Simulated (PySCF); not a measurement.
# NMR shielding calculation of C6H8GeSe

- system: C6H8GeSe, SMILES [GeH3][c]1ccccc1[SeH]
- method: GIAO mPW1PW91/pcSseg-1 NMR shielding, non-relativistic, IEF-PCM dichloromethane (PySCF 2.14.0)

The geometry comes from this level: GFN2-xTB. Figures and captions count atoms from 1; the log counts them from 0 in places.

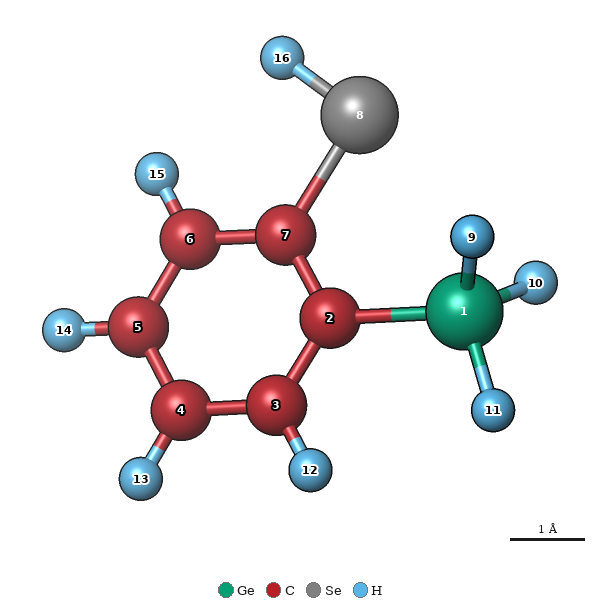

*The input geometry (ball-and-stick view, seen at a tilt; atoms are numbered from 1 in the order of the input). Sticks mark near contacts.*

**The input**
```
{"job": {"xc": "mPW1PW91", "basis": "pcSseg-1", "solvent": "dichloromethane", "kind": "nmr", "pop": false}, "charge": 0, "multiplicity": 1}
Ge     2.428952    -0.689167    -0.119495
C      0.505467    -0.362143    -0.075996
C     -0.402584    -1.376829    -0.344638
C     -1.766984    -1.145816    -0.319051
C     -2.243289     0.119613    -0.021309
C     -1.358853     1.147717     0.250563
C      0.006421     0.904875     0.223323
Se     1.259740     2.298771     0.595319
H      3.056662    -0.388934     1.204070
H      3.095456     0.173118    -1.143584
H      2.676459    -2.122625    -0.459338
H     -0.024449    -2.364186    -0.577236
H     -2.456741    -1.949042    -0.531464
H     -3.306187     0.310487     0.000133
H     -1.729148     2.137734     0.482646
H      0.251478     3.315370     0.824647
```

The first line tells a small driver script what to run in PySCF; the rest is the geometry in Å.

Machine: 1 CPU thread, shared host.

Launched with:
```bash
OMP_NUM_THREADS=1 python <driver script> task.json out
```

**What the program printed**
```
coarse grid: 65608 points
cycle   1  E = -4711.7185664102  dE = -3.639e-01  |g| = 1.088e+00  |ddm| = 4.350e+00
cycle   2  E = -4711.7021721044  dE =  1.639e-02  |g| = 9.582e-01  |ddm| = 1.107e+00
cycle   3  E = -4711.7891561731  dE = -8.698e-02  |g| = 1.531e-01  |ddm| = 7.131e-01
cycle   4  E = -4711.7925345763  dE = -3.378e-03  |g| = 3.459e-02  |ddm| = 1.630e-01
cycle   5  E = -4711.7928067254  dE = -2.721e-04  |g| = 1.379e-02  |ddm| = 4.580e-02
cycle   6  E = -4711.7928541881  dE = -4.746e-05  |g| = 2.068e-03  |ddm| = 1.426e-02
cycle   7  E = -4711.7928552068  dE = -1.019e-06  |g| = 9.871e-04  |ddm| = 3.283e-03
final grid: 136336 points
cycle   8  E = -4711.7928598981  dE =  1.425e-07  |g| = 1.286e-03  |ddm| = 3.169e-03
cycle   9  E = -4711.7928593860  dE =  5.121e-07  |g| = 1.902e-03  |ddm| = 3.064e-03
cycle  10  E = -4711.7928602392  dE = -8.532e-07  |g| = 2.521e-04  |ddm| = 1.966e-03
cycle  11  E = -4711.7928602545  dE = -1.529e-08  |g| = 1.169e-05  |ddm| = 2.340e-04
cycle  12  E = -4711.7928602545  dE = -3.456e-11  |g| = 5.796e-06  |ddm| = 1.827e-05
```

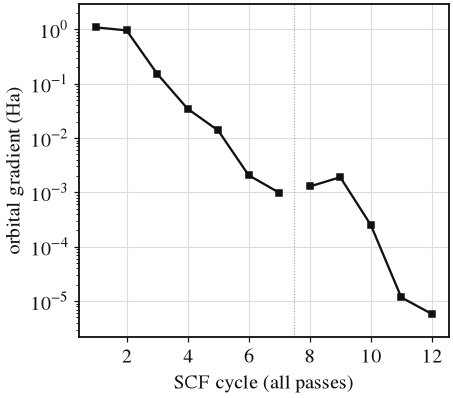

*Convergence of the self-consistent field: orbital gradient against the SCF cycle. The dotted line marks the change from a coarse to the final integration grid.*

The first 7 cycles use a coarse grid, the final grid takes over at cycle 8, and the field converges after 12 cycles in all.

```
converged SCF energy = -4711.7928602545

GIAO shielding tensors (ppm)
atom      isotropic    diamagn.    paramagn.     s11        s22        s33       span
  0 Ge    1563.535    2754.141   -1190.606   1458.575   1547.584   1684.446    225.870
  1 C       49.344     261.641    -212.297    -44.195     19.935    172.292    216.487
  2 C       43.751     250.704    -206.953    -70.220     37.678    163.795    234.015
  3 C       55.822     253.516    -197.694    -52.886     40.977    179.375    232.261
  4 C       49.134     254.423    -205.290    -60.852     33.360    174.893    235.746
  5 C       50.436     251.283    -200.847    -55.560     54.933    151.934    207.494
  6 C       33.010     256.972    -223.962    -63.100     27.966    134.163    197.263
  7 Se    1667.107    2998.244   -1331.137   1245.557   1411.679   2344.085   1098.529
  8 H       27.492      28.339      -0.847     20.062     24.380     38.034     17.972
  9 H       27.502      28.336      -0.834     20.106     24.329     38.072     17.965
 10 H       27.778      28.456      -0.678     20.232     23.012     40.090     19.858
 11 H       23.870      31.928      -8.058     18.901     23.115     29.593     10.692
 12 H       24.213      30.408      -6.195     20.730     25.252     26.657      5.926
 13 H       24.039      29.952      -5.913     20.518     24.830     26.769      6.250
 14 H       23.953      32.288      -8.335     18.646     22.968     30.244     11.598
 15 H       27.318      30.113      -2.795     17.646     24.075     40.232     22.586
```

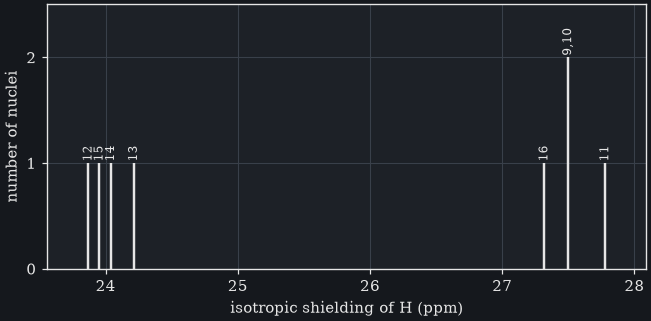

*Isotropic shieldings of the hydrogen nuclei in this fixed geometry, labelled by atom number; shielding grows to the right, so chemical shift grows to the left.*

The least shielded is H12 (23.9 ppm), the most shielded H11 (27.8 ppm).

**Summary**

- outcome: converged
- total energy: −4711.792860 hartree
- HOMO: −6.41 eV
- LUMO: −0.63 eV
- dipole moment: 1.93 D
- isotropic shielding, Ge: 1563.5 ppm
- isotropic shielding, C: 33.0 to 55.8 ppm
- isotropic shielding, Se: 1667.1 ppm
- isotropic shielding, H: 23.9 to 27.8 ppm
- wall time: 2.7 min
- peak memory: 1.3 GiB

**Notes**

Spin–orbit coupling is left out, which matters for the heavy atoms.

Hardware used: one thread of Intel Xeon at 2.5 GHz. The machine was shared with other jobs.
